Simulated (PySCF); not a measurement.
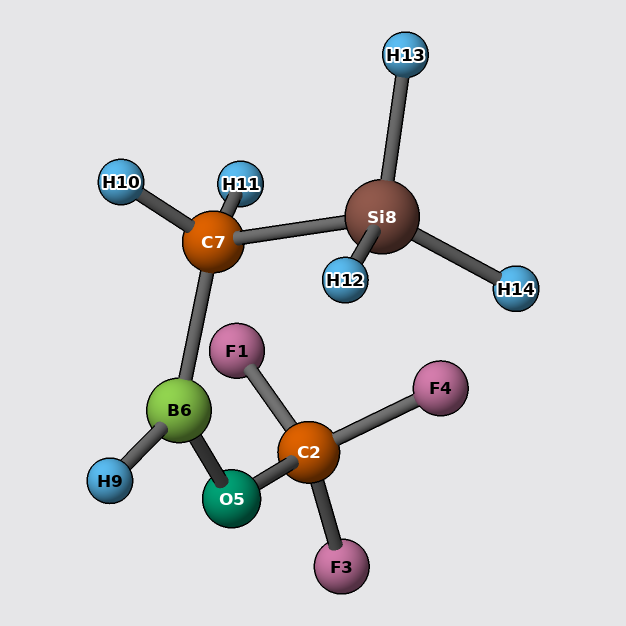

The questions are on isotropic NMR shieldings of the C atoms. Computed geometry: GFN2-xTB optimisation. No frequency run is at hand to confirm it as a minimum. Method: GIAO PBE0/pcSseg-1 NMR shielding, non-relativistic, gas phase (PySCF 2.14.0).

Give the isotropic NMR shieldings of the C atoms atom by atom.

```
atom  σ (ppm)
  C2     56.6
  C7    177.4
```

The geometry is semi-empirical. Around B, Si such bond lengths and angles can be off by a tenth of an ångström or more and by several degrees, and values that hang on the shape move with them.

The PBE0/pcSseg-1 NMR shielding run behind this (14 atoms in its input) took 27 s (wall time) on one thread of Arm Neoverse V1, with a peak memory of 0.78 GiB. The host was shared with other jobs.
